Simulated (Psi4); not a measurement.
Excited-state calculation, with input and output: B2O2

The run: excited-state calculation of B2O2 (diboron dioxide). Method and program: TDDFT (B3LYP)/def2-TZVP, RKS (Psi4 1.11).

The geometry comes from this level: PBE0-D4/def2-TZVP.

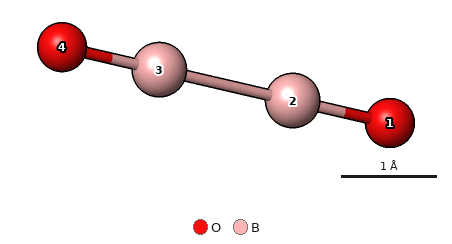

**Figure 1.** The input geometry (ball-and-stick view, seen at a tilt; atoms are numbered from 1 in the order of the input). Bond lengths as drawn: B–B 1.64 Å and B–O 1.20 Å.

### The input (calc.py)
```python
import psi4

psi4.set_memory(1600000000)
psi4.set_num_threads(1)
psi4.core.set_output_file('run.log', False)

geom = psi4.geometry("""
0 1
O     -0.743090     0.459760     1.817650
B     -0.302300     0.187070     0.739120
B      0.302150    -0.186920    -0.739220
O      0.743230    -0.459920    -1.817550
symmetry c1
""")

psi4.set_options({
    'basis': 'def2-TZVP',
    'puream': True,
    'scf_type': 'pk',
    'dft_radial_points': 99,
    'dft_spherical_points': 590,
    'save_jk': True,
})

from psi4.driver.procrouting.response.scf_response import tdscf_excitations
E, wfn = psi4.energy("b3lyp", return_wfn=True)
states = tdscf_excitations(wfn, states=2, tda=False)
for k, s in enumerate(states, 1):
    print(f"root {k}: {s['EXCITATION ENERGY'] * 27.211386:.4f} eV  f = {s['OSCILLATOR STRENGTH (LEN)']:.4f}  {s['SYMMETRY']}")
print('E =', round(E, 9))
for k, v in sorted(psi4.core.scalar_variables().items()):
    print(f'{k:45s} {v:18.10f}')
```

Hardware: 1 thread of Intel Xeon @ 2.70GHz, 189 GiB of memory available, shared host.

Command:
```bash
python calc.py
```

### What the program printed
```
=> Loading Basis Set <=

    Name: DEF2-TZVP
    Role: ORBITAL
    Keyword: BASIS

         ---------------------------------------------------------
                                   SCF
                              RKS Reference
                        1 Threads,   1525 MiB Core
         ---------------------------------------------------------

  ==> Geometry <==

    Molecular point group: c1
    Full point group: C1

    Geometry (in Angstrom), charge = 0, multiplicity = 1:

       Center              X                  Y                   Z               Mass
    ------------   -----------------  -----------------  -----------------  -----------------
         O           -0.743100885192     0.459776808309     1.817640768833    15.994914619570
         B           -0.302310885192     0.187086808309     0.739110768833    11.009305360000
         B            0.302139114808    -0.186903191691    -0.739229231167    11.009305360000
         O            0.743219114808    -0.459903191691    -1.817559231167    15.994914619570

  Running in c1 symmetry.

  Rotational constants: A = 23419425.16908  B =      0.11632  C =      0.11632 [cm^-1]
  Rotational constants: A = 702096703638.59094  B =   3487.12334  C =   3487.12332 [MHz]
  Nuclear repulsion =   66.762222931000380

  Charge       = 0
  Multiplicity = 1
  Electrons    = 26
  Nalpha       = 13
  Nbeta        = 13

  ==> Algorithm <==

  SCF Algorithm Type is PK.
  DIIS enabled.
  MOM disabled.
  Fractional occupation disabled.
  Guess Type is SAD.
  Energy threshold   = 1.00e-06
  Density threshold  = 1.00e-06
  Integral threshold = 1.00e-12

  ==> Primary Basis <==

  Basis Set: DEF2-TZVP
    Blend: DEF2-TZVP
    Number of shells: 44
    Number of basis functions: 124
    Number of Cartesian functions: 144
    Spherical Harmonics?: true
    Max angular momentum: 3

  ==> DFT Potential <==

   => LibXC <=

    Version 7.1.2

   => Composite Functional: B3LYP <=

    B3LYP Hyb-GGA Exchange-Correlation Functional

    Deriv               =              1
    GGA                 =           TRUE
    Meta                =          FALSE

    Exchange Hybrid     =           TRUE
    MP2 Hybrid          =          FALSE

   => Exchange Functionals <=

    0.0800   Slater exchange
    0.7200         Becke 88

   => Exact (HF) Exchange <=

    0.2000               HF

   => Correlation Functionals <=

    0.1900   Vosko, Wilk & Nusair (VWN5_RPA)
    0.8100   Lee, Yang & Parr

   => LibXC Density Thresholds  <==

    XC_HYB_GGA_XC_B3LYP:  1.00E-15

   => Molecular Quadrature <=

    Radial Scheme          =       TREUTLER
    Pruning Scheme         =           NONE
    Nuclear Scheme         =       TREUTLER

    Blocking Scheme        =         OCTREE
    BS radius alpha        =              1
    Pruning alpha          =              1
    Radial Points          =             99
    Spherical Points       =            590
    Total Points           =         225660
    Total Blocks           =           1706
    Max Points             =            256
    Max Functions          =            120
    Weights Tolerance      =       1.00E-15

  ==> Integral Setup <==

  Using in-core PK algorithm.
   Calculation information:
      Number of atoms:                   4
      Number of AO shells:              44
      Number of primitives:             80
      Number of atomic orbitals:       144
      Number of basis functions:       124

      Integral cutoff                 1.00e-12
      Number of threads:                 1

  Performing in-core PK
  Using 60070250 doubles for integral storage.
  We computed 420598 shell quartets total.
  Whereas there are 490545 unique shell quartets.

  ==> DiskJK: Disk-Based J/K Matrices <==

    J tasked:                  Yes
    K tasked:                  Yes
    wK tasked:                  No
    Memory [MiB]:             1029
    Schwarz Cutoff:          1E-12

  Cached 16.7% of DFT collocation blocks in 0.103 [GiB].

  Minimum eigenvalue in the overlap matrix is 2.0676805138E-05.
  Reciprocal condition number of the overlap matrix is 3.5258790149E-06.
    Using symmetric orthogonalization.

  ==> Pre-Iterations <==

  SCF Guess: Superposition of Atomic Densities via on-the-fly atomic UHF (no occupation information).

   -------------------------
    Irrep   Nso     Nmo
   -------------------------
     A        124     124
   -------------------------
    Total     124     124
   -------------------------

  ==> Iterations <==

                        Total Energy        Delta E     RMS |[F,P]|

   @RKS iter SAD:  -199.27415731480323   -1.99274e+02   0.00000e+00
   @RKS iter   1:  -199.96331562258101   -6.89158e-01   8.18953e-03 DIIS/ADIIS
   @RKS iter   2:  -198.06778272684068    1.89553e+00   1.84872e-02 DIIS/ADIIS
   @RKS iter   3:  -200.30260280334221   -2.23482e+00   1.59070e-03 DIIS/ADIIS
   @RKS iter   4:  -200.32440291625321   -2.18001e-02   4.64101e-04 DIIS/ADIIS
   @RKS iter   5:  -200.32585286888914   -1.44995e-03   9.39188e-05 DIIS
   @RKS iter   6:  -200.32590872887806   -5.58600e-05   1.71394e-05 DIIS
   @RKS iter   7:  -200.32591038365175   -1.65477e-06   1.87875e-06 DIIS
   @RKS iter   8:  -200.32591040166608   -1.80143e-08   7.59915e-07 DIIS
  Energy and wave function converged.

  ==> Post-Iterations <==

   Electrons on quadrature grid:
      Ntotal   =   26.0000000647 ; deviation = 6.475e-08

    Orbital Energies [Eh]
    ---------------------

    Doubly Occupied:

       1A    -19.171237     2A    -19.171230     3A     -6.820191
       4A     -6.819643     5A     -1.029448     6A     -1.028845
       7A     -0.541559     8A     -0.460133     9A     -0.448013
      10A     -0.414631    11A     -0.414631    12A     -0.393549
      13A     -0.393549

    Virtual:

      14A     -0.097779    15A     -0.097779    16A      0.019682
      17A      0.021047    18A      0.105517    19A      0.105517
      20A      0.109553    21A      0.109553    22A      0.152707
      23A      0.156325    24A      0.168404    25A      0.168404
      26A      0.225236    27A      0.302703    28A      0.302703
      29A      0.374832    30A      0.459723    31A      0.477401
      32A      0.477401    33A      0.490213    34A      0.490213
      35A      0.545429    36A      0.572706    37A      0.572706
      38A      0.636673    39A      0.636673    40A      0.669436
      41A      0.714700    42A      0.827420    43A      0.829468
      44A      0.829468    45A      0.834686    46A      0.841622
      47A      0.841622    48A      0.930507    49A      0.980106
      50A      1.087864    51A      1.087864    52A      1.261548
      53A      1.309119    54A      1.309119    55A      1.427250
      56A      1.524652    57A      1.524652    58A      1.565891
      59A      1.565891    60A      1.578447    61A      1.578447
      62A      1.633249    63A      1.633249    64A      1.689770
      65A      1.779280    66A      1.779280    67A      1.820027
      68A      1.820027    69A      1.847879    70A      1.847879
      71A      1.903362    72A      1.927876    73A      1.927876
      74A      1.996605    75A      1.996605    76A      2.141041
      77A      2.264993    78A      2.381999    79A      2.381999
      80A      2.466546    81A      2.466546    82A      2.506190
      83A      2.506190    84A      2.566577    85A      2.707091
      86A      2.891194    87A      2.891194    88A      2.973605
      89A      2.973605    90A      3.035021    91A      3.078310
      92A      3.165421    93A      3.322365    94A      3.322365
      95A      4.163242    96A      4.266567    97A      5.113999
      98A      5.113999    99A      5.122510   100A      5.122510
     101A      5.313710   102A      5.313711   103A      5.493477
     104A      5.493477   105A      5.839473   106A      5.839473
     107A      5.895825   108A      5.895825   109A      6.065160
     110A      6.251811   111A      6.290214   112A      6.290214
     113A      6.361498   114A      6.361498   115A      6.687180
     116A      6.687180   117A      6.798984   118A      6.798985
     119A      6.977759   120A      7.176963   121A     14.809889
     122A     15.020337   123A     43.506110   124A     43.639996

    Final Occupation by Irrep:
              A
    DOCC [    13 ]
    NA   [    13 ]
    NB   [    13 ]

  @RKS Final Energy:  -200.32591040166608

   => Energetics <=

    Nuclear Repulsion Energy =             66.7622229310003803
    One-Electron Energy =                -405.2413255119798805
    Two-Electron Energy =                 158.6192886340422774
    DFT Exchange-Correlation Energy =     -20.4660964547288593
    Empirical Dispersion Energy =           0.0000000000000000
    VV10 Nonlocal Energy =                  0.0000000000000000
    Total Energy =                       -200.3259104016660785

Computation Completed

Properties will be evaluated at   0.000000,   0.000000,   0.000000 [a0]

Properties computed using the SCF density matrix

 Multipole Moments:

 ------------------------------------------------------------------------------------
     Multipole            Electronic (a.u.)      Nuclear  (a.u.)        Total (a.u.)
 ------------------------------------------------------------------------------------

 L = 1.  Multiply by 2.5417464519 to convert [e a0] to [Debye]
 Dipole X            :         -0.0004024            0.0001644           -0.0002380
 Dipole Y            :          0.0004333           -0.0001757            0.0002576
 Dipole Z            :         -0.0002999            0.0001134           -0.0001865
 Magnitude           :                                                    0.0003972

 ------------------------------------------------------------------------------------

	total time  =         16 seconds =       0.27 minutes

******************************************************************************************
**********                               WARNING                                **********
**********       The names of excited state variables changed between 1.5       **********
**********     and 1.6. For a quick solution, remove the symmetry specifier     **********
**********   from the variable name. For full details, see 'Notes on Psivars'   **********
**********                        in the documentation.                         **********
******************************************************************************************

         ---------------------------------------------------------
                         TDSCF excitation energies
         ---------------------------------------------------------

  ==> Options <==

     Residual threshold  : 1.0000e-04
     Initial guess       : denominators
     Reference           : RHF
     Solver type         : RPA (Hamiltonian)

  ==> Requested Excitations <==

      2 singlet states with A symmetry

  ==> Seeking the lowest 2 singlet states with A symmetry

                        Generalized Hamiltonian Solver

  ==> Options <==

    Max number of iterations        = 60
    Eigenvector tolerance           = 1.0000e-04
    Max number of expansion vectors = 400

  => Iterations <=
                              Max[D[value]]     Max[|R|]   # vectors
  HamiltonianSolver iter   1:   2.43205e-01  7.85407e-02      8
  HamiltonianSolver iter   2:   2.57727e-03  1.03316e-02     12
  HamiltonianSolver iter   3:   1.39412e-05  2.69262e-03     16
  HamiltonianSolver iter   4:   8.11963e-07  4.30206e-04     20
  HamiltonianSolver iter   5:   1.57174e-08  6.36734e-05     24      Converged

******************************************************************************************
**********                               WARNING                                **********
**********  Length-gauge rotatory strengths are **NOT** gauge-origin invariant  **********
******************************************************************************************

                                    Excitation Energy         Total Energy        Oscillator Strength             Rotatory Strength
     #   Sym: GS->ES (Trans)        au              eV              au          au (length)    au (velocity)    au (length)    au (velocity)
    ---- -------------------- --------------- --------------- --------------- --------------- --------------- --------------- ---------------
     1        A->A (1 A)       0.23533         6.40371        -200.09058       0.0000          0.0000          0.0000          0.0000
     2        A->A (1 A)       0.24106         6.55967        -200.08485       0.0000          0.0000          0.0000          0.0000

Contributing excitations and de-excitations
Only contributions with abs(coeff) > 1.00e-01 will be printed:

Excited State    1 (1 A):   0.23533 au   193.61 nm f = 0.0000
  Sums of squares: Xssq =  1.000809e+00; Yssq =  8.093753e-04; Xssq - Yssq =  1.000000e+00
     12a  ->  15a     0.703210 (49.450%)
     13a  ->  14a    -0.703210 (49.450%)

Excited State    2 (1 A):   0.24106 au   189.01 nm f = 0.0000
  Sums of squares: Xssq =  1.000235e+00; Yssq =  2.354876e-04; Xssq - Yssq =  1.000000e+00
     12a  ->  14a     0.704468 (49.627%)
     13a  ->  15a    -0.704468 (49.627%)

******************************************************************************************
**********                               WARNING                                **********
**********       The names of excited state variables changed between 1.5       **********
**********     and 1.6. For a quick solution, remove the symmetry specifier     **********
**********   from the variable name. For full details, see 'Notes on Psivars'   **********
**********                        in the documentation.                         **********
******************************************************************************************
```

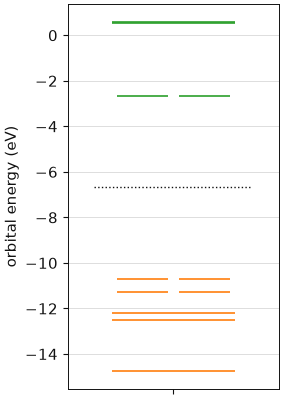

**Figure 2.** Orbital energies near the frontier; the dotted line parts filled from empty levels, and levels within 0.02 eV of each other stand side by side. Highest filled −10.71 eV, lowest empty −2.66 eV, 8.05 eV apart.

### Summary

| quantity | value |
| --- | --- |
| outcome | converged |
| total energy | −200.325910 hartree |
| basis functions | 124 |
| HOMO | −10.71 eV |
| LUMO | −2.66 eV |
| dipole moment | 0.00 D |
| lowest excitation | 6.40 eV |
| wall time | 48 s |
| peak memory | 0.78 GiB |
